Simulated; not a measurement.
FePt3: geometry relaxation (part 1 of 2)

FePt3 (4 atoms in the cell), computed with DFT PBE, scalar-relativistic, plane waves, PAW, spin-polarised.

The structure was made by a generator, so it may or may not be a known phase. Figures and captions count atoms from 1; the log counts them from 0 in places.

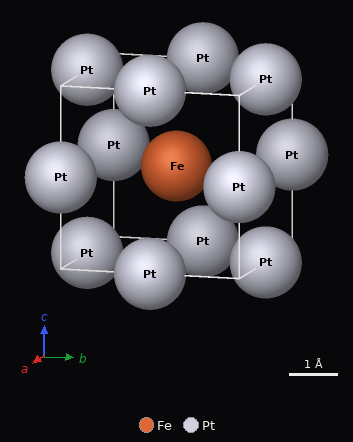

Fig. 1: The starting structure (spheres-only view of the cell of the calculation, seen slightly off an axis). An atom can appear more than once, as a periodic image.

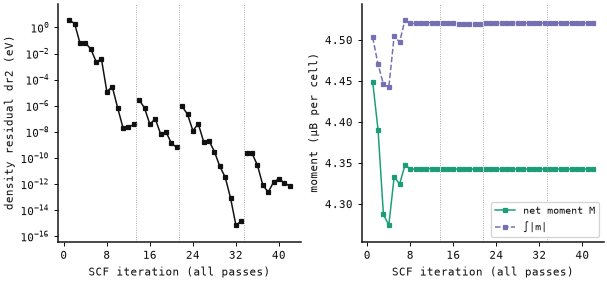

Fig. 2: Convergence of the self-consistent field: density residual dr2 and magnetic moment against the SCF iteration. The dotted lines part the SCF passes of the relaxation: geometry steps, rejected trials and re-solves on a re-selected basis. The passes take 13, 8, 12 and 9 iterations. The net moment goes from 4.4 to 4.3 μB per cell.

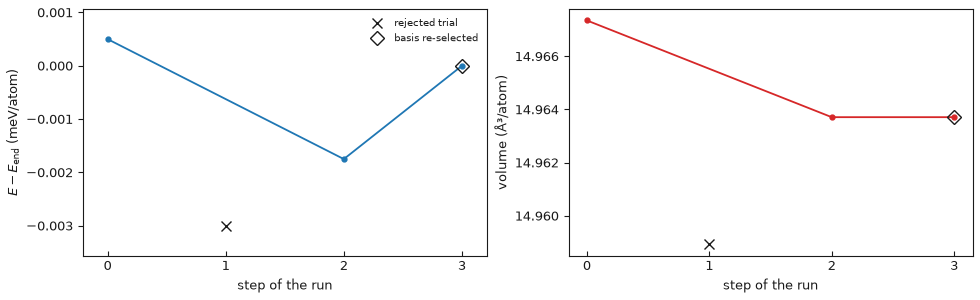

Fig. 3: Progress of the relaxation, step by step (the first geometry is step 0 here and step 1 in the log). No atom moves by more than 0.005 Å. The cell stays as it was. The space group stays Pm-3m (No. 221). The energy falls by next to nothing (0.0 meV per atom) in 2 geometry steps. All forces vanish by symmetry, so only the cell relaxes. Pressure: −0.05 GPa at the start and 0.00 GPa at the end. The line search rejected the trial step at point 1 (counted from 0) and went back. A last SCF at the same geometry on a re-selected plane-wave basis shifts the energy by +0.0 meV per atom.

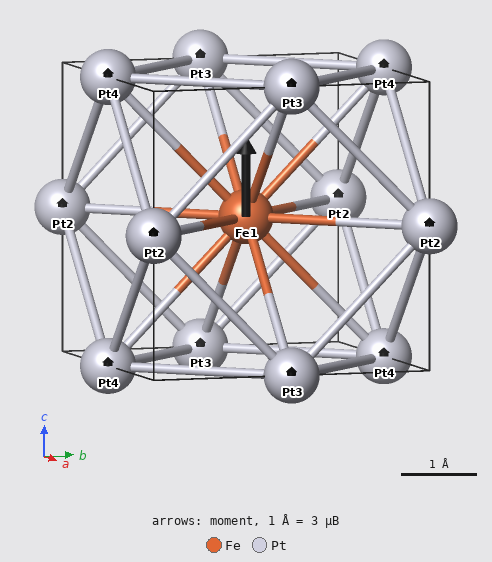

Fig. 4: Magnetic moments of the sites as black arrows (ball-and-stick view of the cell of the calculation, seen slightly off an axis; atoms are numbered from 1 in the order of the input); small moments hardly show. The run is collinear, so the axis drawn is arbitrary. Site moments: Fe1 (3.30 μB); all 3 Pt atoms (0.37 μB). They are counted near the atoms and needn't add up to the moment of the cell.

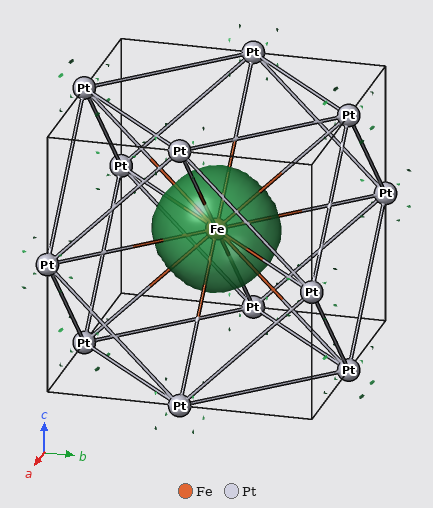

Fig. 5: Isosurfaces of the spin density at +0.15 (green) and −0.15 e/Å³ (red), seen at an oblique angle. Sticks mark near contacts. The outline is the cell set on symmetry axes. The cell of the calculation (4 atoms) carries 4.3 μB net. Only one sign reaches the isovalue. The fields are those of the smooth PAW valence density.

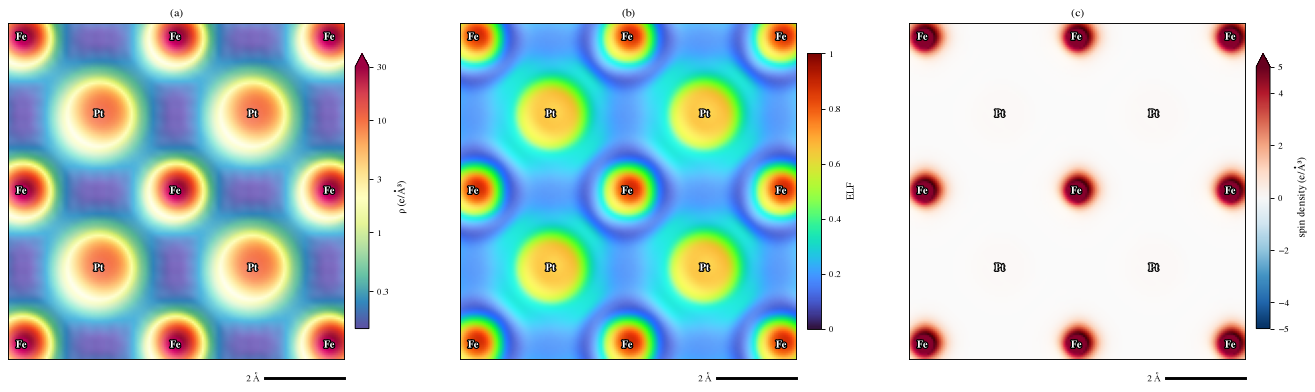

Fig. 6: (a) valence electron density; (b) ELF; (c) spin density (up minus down) on the (001) plane of the conventional cell. The section cuts through Fe and Pt sites. Fe–Pt (2.77 Å): ρ at the midpoint is about 0.3 e/Å³; the ELF is about 0.30 at the midpoint (no shared electron pair). Away from the nuclei the density in this plane falls to 0.14 e/Å³ at its lowest. The strong features right at Fe and Pt lie inside the PAW spheres (semicore, d or f shells) and say nothing about bonding. The cell of the calculation (4 atoms) carries 4.3 μB net.

The input and output of the run follow.

**The input**
```yaml
crystal:
  lattice:
    - [3.9120253098, 0.0, 0.0]
    - [0.0, 3.9120253098, 0.0]
    - [0.0, 0.0, 3.9120253098]
  atoms:
    - { symbol: Fe, position: [0.5, 0.5, 0.5], spin: 3.66 }
    - { symbol: Pt, position: [0.0, 0.0, 0.5], spin: 0.43 }
    - { symbol: Pt, position: [0.0, 0.5, 0.0], spin: 0.43 }
    - { symbol: Pt, position: [0.5, 0.0, 0.0], spin: 0.43 }
basis:
  ecutwfc: 420
kpoints:
  mp_grid: { grid: [12, 12, 12] }
hamiltonian:
  xc: pbe
scf:
  occupations: { method: gaussian, width: 0.2 }
output:
  forces: true
  stress: true
  eigenvalues: true
  populations: true
  write_density: true
  write_potential: true
  elf: true
  volumetric_format: npy
magnetization:
  spin_polarized: true
relax:
  adjacent_minimum: "off"
  f_tol: 0.001
  max_steps: 60
  cell: { stress_tol: 0.01 }
```

Launched with:
```bash
dft run input.yaml --threads 1 --pin off --max-ram 2560MiB --backend cpu --events-out ev --progress --plain --runs-dir out
```

**The program's output**
```
Engine: dft, aarch64-unknown-linux-gnu
Pseudopotentials: kind: paw
Pseudopotential: Fe, paw, valence charge 16, recommended cutoff 420 eV (normal), Fe.paw
Pseudopotential: Pt, paw, valence charge 18, recommended cutoff 420 eV (normal), Pt.paw
Functional definition: PBE
  parameter kappa = 0.804
  parameter beta = 0.06672455060314922
  exchange = pbe_x(kappa = kappa, mu = beta*pi^2/3)
  correlation = pbe_c(beta = beta)
Crystal: 4 atoms, lattice volume = 59.869 Å³
Basis set: ecut = 420 eV, 1189 PW (Γ), exchange–correlation on 54×54×54 points (8 copies of the dense FFT grid, shifted against one another)
Bands: 45, of which v1, the nominal top of the filled ones, is band 35 counted from 1 (34 counted from 0)
Symmetry: 48 space group operations
Space group: Pm-3m (ITA 221), of the structure as read, at distance tolerance 3.9e-5 Å
Magnetic group: BNS 221.92 (UNI 1594), of the structure as read, at distance tolerance 3.9e-5 Å
k-points: 84 of 1728
Non-local potential: Fe, projectors of the file, l = 0: 3, l = 1: 2, l = 2: 3, l = 3: 1
Non-local potential: Pt, projectors of the file, l = 0: 3, l = 1: 2, l = 2: 2, l = 3: 1
PAW form: soft (Blöchl's): semilocal exchange-correlation on the pseudo side does not see the compensation charge
PAW one-centre angular grid: Fe, 590 points (default); XC on 64 Gauss nodes
PAW one-centre angular grid: Pt, 590 points (default); XC on 64 Gauss nodes
Initial density: superposition of atomic densities (chi_scale 0.1, normalization cell)
Starting moments: Σ|m| = 4.95 μB on 4 of 4 sites
Initial wavefunctions: pseudopotential atomic-orbital guess
Functional: x = pbe(κ = 0.804, μ = 0.2195149727645171), c = pbe(β = 0.06672455060314922)
SCF iter   1: F=—  HF=-42050.627286 eV  |F-HF|=—  |Δ(HF+E_count)|=         —  Δρ=4.37e-2 (↑3.60e-2 ↓4.37e-2)  dr2=3.69e0  dr2_m=5.68e-2  M=4.449 μB ∫|m|=4.503 μB  β_m=0.30  ethr=3.10e-3  ⟨swp⟩=5.5  Hψ=24278  notcnv=0  defer=6
Mixer restart at iter 1: flushing history
preconditioner: auto → Kerker (q_TF=auto, 2.800 Å⁻¹)  [metal: Δε(μ)=0.006 eV  Ē_g=9.170 eV  σ=0.200 eV  W_gap=0.02  n_scr=26 (ndim 8)  ℏωp=29.6 eV  f_vac=0.000  D(μ)=4.10/eV (n_scr^D=32)]
spin=Collinear: Kerker preconditioning applied to the charge; magnetization (m = ρ↑ − ρ↓) channel mixes plain (no charge-response kernel on spin).
SCF iter   2: F=—  HF=-42050.399667 eV  |F-HF|=—  |Δ(HF+E_count)|=   2.28e-1  Δρ=3.10e-2 (↑2.59e-2 ↓3.10e-2)  dr2=2.00e0  dr2_m=2.42e-2  M=4.390 μB ∫|m|=4.470 μB  β_m=0.65  ethr=3.10e-3  ⟨swp⟩=2.0  Hψ=9918  notcnv=0  defer=374
SCF iter   3: F=—  HF=-42050.376700 eV  |F-HF|=—  |Δ(HF+E_count)|=   2.30e-2  Δρ=9.75e-3 (↑9.75e-3 ↓5.99e-3)  dr2=6.34e-2  dr2_m=6.97e-3  M=4.287 μB ∫|m|=4.446 μB  β_m=0.67  ethr=2.85e-3  ⟨swp⟩=2.2  Hψ=12012  notcnv=0  defer=413
SCF iter   4: F=—  HF=-42050.358176 eV  |F-HF|=—  |Δ(HF+E_count)|=         —  Δρ=6.69e-3 (↑3.06e-3 ↓6.69e-3)  dr2=6.73e-2  dr2_m=3.25e-3  M=4.274 μB ∫|m|=4.442 μB  β_m=0.67  ethr=9.06e-5  ⟨swp⟩=2.0  Hψ=15491  notcnv=0  defer=400
Mixer restart at iter 4: flushing history
SCF iter   5: F=—  HF=-42050.348505 eV  |F-HF|=—  |Δ(HF+E_count)|=   9.67e-3  Δρ=4.92e-3 (↑3.80e-3 ↓4.92e-3)  dr2=2.25e-2  dr2_m=7.89e-4  M=4.333 μB ∫|m|=4.505 μB  β_m=0.56  ethr=9.06e-5  ⟨swp⟩=2.0  Hψ=13195  notcnv=0  defer=396
SCF iter   6: F=—  HF=-42050.350105 eV  |F-HF|=—  |Δ(HF+E_count)|=   1.60e-3  Δρ=1.60e-3 (↑1.27e-3 ↓1.60e-3)  dr2=2.46e-3  dr2_m=4.17e-4  M=4.324 μB ∫|m|=4.497 μB  β_m=0.75  ethr=3.22e-5  ⟨swp⟩=2.0  Hψ=13347  notcnv=0  defer=398
SCF iter   7: F=—  HF=-42050.352442 eV  |F-HF|=—  |Δ(HF+E_count)|=   2.34e-3  Δρ=2.31e-3 (↑4.42e-4 ↓2.31e-3)  dr2=3.60e-3  dr2_m=6.78e-4  M=4.347 μB ∫|m|=4.524 μB  β_m=0.88  ethr=3.52e-6  ⟨swp⟩=2.5  Hψ=12980  notcnv=0  defer=398
SCF iter   8: F=—  HF=-42050.353005 eV  |F-HF|=—  |Δ(HF+E_count)|=   5.63e-4  Δρ=1.56e-4 (↑1.05e-4 ↓1.56e-4)  dr2=1.21e-5  dr2_m=3.48e-6  M=4.343 μB ∫|m|=4.520 μB  β_m=0.94  ethr=3.52e-6  ⟨swp⟩=2.3  Hψ=12389  notcnv=0  defer=399
SCF iter   9: F=—  HF=-42050.353019 eV  |F-HF|=—  |Δ(HF+E_count)|=   1.42e-5  Δρ=1.77e-4 (↑5.88e-5 ↓1.77e-4)  dr2=2.94e-5  dr2_m=2.35e-6  M=4.342 μB ∫|m|=4.520 μB  β_m=0.94  ethr=1.72e-8  ⟨swp⟩=2.0  Hψ=13048  notcnv=0  defer=399
SCF iter  10: F=—  HF=-42050.353020 eV  |F-HF|=—  |Δ(HF+E_count)|=   1.70e-7  Δρ=2.99e-5 (↑9.64e-6 ↓2.99e-5)  dr2=7.15e-7  dr2_m=1.10e-7  M=4.343 μB ∫|m|=4.521 μB  β_m=0.97  ethr=1.72e-8  ⟨swp⟩=2.0  Hψ=12862  notcnv=0  defer=399
SCF iter  11: F=—  HF=-42050.353020 eV  |F-HF|=—  |Δ(HF+E_count)|=   6.31e-8  Δρ=5.19e-6 (↑3.44e-6 ↓5.19e-6)  dr2=2.08e-8  dr2_m=5.34e-9  M=4.343 μB ∫|m|=4.521 μB  β_m=0.98  ethr=1.02e-9  ⟨swp⟩=2.2  Hψ=10069  notcnv=0  defer=399
SCF iter  12: F=—  HF=-42050.353020 eV  |F-HF|=—  |Δ(HF+E_count)|=   7.97e-9  Δρ=4.82e-6 (↑1.30e-6 ↓4.82e-6)  dr2=2.25e-8  dr2_m=2.69e-9  M=4.343 μB ∫|m|=4.521 μB  β_m=0.99  ethr=2.97e-11  ⟨swp⟩=2.2  Hψ=11996  notcnv=0  defer=399
SCF iter  13: F=-42050.353020 eV  HF=-42050.353020 eV  |F-HF|=3.43e-8  |Δ(HF+E_count)|=   1.62e-9  Δρ=6.01e-6 (↑1.20e-6 ↓6.01e-6)  dr2=3.70e-8  dr2_m=3.78e-9  M=4.343 μB ∫|m|=4.521 μB  ethr=2.97e-11  ⟨swp⟩=10.4  Hψ=43250  notcnv=0
SCF 1 converged in 13 iterations: F = -42050.353020 eV  dr2 = 3.70e-8
  greatest PAW one-centre occupation: 1.003 electrons in one spin orbital (limit 2), on the Fe atom at site 0 (counted from 0), in its partial waves of l = 1
relax step   1: F+E_penalty+E_count = -42050.35301961 eV  Δ(F+E_penalty+E_count) = +0.000e0 eV  max|allowed force component| = 7.764e-29 eV/Å  Δτ_max = 0.0000 Å  P = -0.055 GPa  Ω = 59.869 Å³  (13 SCF iters, dr2 threshold 1.00e-7 eV, accepted)
Crystal: 4 atoms, lattice volume = 59.836 Å³
Initial density: handed on by an earlier stage of this run
Starting moments: Σ|m| = 4.95 μB on 4 of 4 sites; this step starts from the density that it was given
Initial wavefunctions: those handed on with the density
iter 1 solved again at ethr=3.88e-9 eV; its pass at ethr=3.10e-3 eV (dr2=2.72e-6 eV) is discarded
SCF iter   1: F=—  HF=-42050.353034 eV  |F-HF|=—  |Δ(HF+E_count)|=         —  Δρ=5.04e-5 (↑5.04e-5 ↓3.05e-5)  dr2=2.86e-6  dr2_m=3.44e-7  M=4.342 μB ∫|m|=4.520 μB  β_m=0.65  ethr=3.88e-9  ⟨swp⟩=2.0  Hψ=29991  notcnv=0
preconditioner: auto → none  [metal: Δε(μ)=0.004 eV  Ē_g=9.133 eV  σ=0.200 eV  W_gap=0.01  n_scr=6 (ndim 8)  ℏωp=29.6 eV  f_vac=0.000  D(μ)=4.21/eV (n_scr^D=32)]
SCF iter   2: F=—  HF=-42050.353034 eV  |F-HF|=—  |Δ(HF+E_count)|=   6.26e-7  Δρ=2.51e-5 (↑1.73e-5 ↓2.51e-5)  dr2=6.85e-7  dr2_m=3.94e-8  M=4.342 μB ∫|m|=4.520 μB  β_m=0.41  ethr=3.88e-9  ⟨swp⟩=2.0  Hψ=11571  notcnv=0
SCF iter   3: F=—  HF=-42050.353034 eV  |F-HF|=—  |Δ(HF+E_count)|=   3.55e-8  Δρ=1.29e-5 (↑1.19e-5 ↓1.29e-5)  dr2=3.81e-8  dr2_m=6.31e-8  M=4.342 μB ∫|m|=4.520 μB  β_m=0.68  ethr=9.79e-10  ⟨swp⟩=2.2  Hψ=11588  notcnv=0
SCF iter   4: F=—  HF=-42050.353034 eV  |F-HF|=—  |Δ(HF+E_count)|=   4.31e-7  Δρ=1.15e-5 (↑2.54e-6 ↓1.15e-5)  dr2=1.03e-7  dr2_m=1.32e-8  M=4.342 μB ∫|m|=4.519 μB  β_m=0.67  ethr=5.44e-11  ⟨swp⟩=2.1  Hψ=13377  notcnv=0
SCF iter   5: F=—  HF=-42050.353034 eV  |F-HF|=—  |Δ(HF+E_count)|=   9.88e-8  Δρ=6.64e-6 (↑6.64e-6 ↓3.71e-6)  dr2=6.79e-9  dr2_m=1.27e-8  M=4.342 μB ∫|m|=4.519 μB  β_m=0.82  ethr=5.44e-11  ⟨swp⟩=2.0  Hψ=13101  notcnv=0
SCF iter   6: F=—  HF=-42050.353034 eV  |F-HF|=—  |Δ(HF+E_count)|=   2.60e-8  Δρ=2.44e-6 (↑1.71e-6 ↓2.44e-6)  dr2=1.00e-8  dr2_m=1.34e-10  M=4.342 μB ∫|m|=4.519 μB  β_m=0.71  ethr=9.69e-12  ⟨swp⟩=2.1  Hψ=13080  notcnv=0
SCF iter   7: F=—  HF=-42050.353034 eV  |F-HF|=—  |Δ(HF+E_count)|=   3.62e-9  Δρ=1.03e-6 (↑6.60e-7 ↓1.03e-6)  dr2=1.36e-9  dr2_m=3.66e-11  M=4.342 μB ∫|m|=4.519 μB  β_m=0.77  ethr=9.69e-12  ⟨swp⟩=2.0  Hψ=10731  notcnv=0
SCF iter   8: F=-42050.353034 eV  HF=-42050.353034 eV  |F-HF|=5.53e-10  |Δ(HF+E_count)|=   3.45e-9  Δρ=5.19e-7 (↑4.29e-7 ↓5.19e-7)  dr2=6.45e-10  dr2_m=1.21e-11  M=4.342 μB ∫|m|=4.519 μB  ethr=1.94e-12  ⟨swp⟩=4.0  Hψ=35886  notcnv=0
SCF 2 converged in 8 iterations: F = -42050.353034 eV  dr2 = 6.45e-10
relax step   2: F+E_penalty+E_count = -42050.35303440 eV  Δ(F+E_penalty+E_count) = -1.479e-5 eV  max|allowed force component| = 1.394e-29 eV/Å  Δτ_max = 0.0000 Å  P = +0.072 GPa  Ω = 59.836 Å³  energy of the carried Pulay correction = +1.660e-5 eV  (8 SCF iters, dr2 threshold 7.49e-9 eV, rejected (line search))
Crystal: 4 atoms, lattice volume = 59.855 Å³
iter 1 solved again at ethr=1.19e-9 eV; its pass at ethr=3.10e-3 eV (dr2=8.32e-7 eV) is discarded
```

Timing: the PBE cell relaxation behind this (4 atoms in its input) took 2.7 min (wall time) on one thread of Arm Neoverse V2, with a peak memory of 0.59 GiB. The host was shared, and the program was a development build.
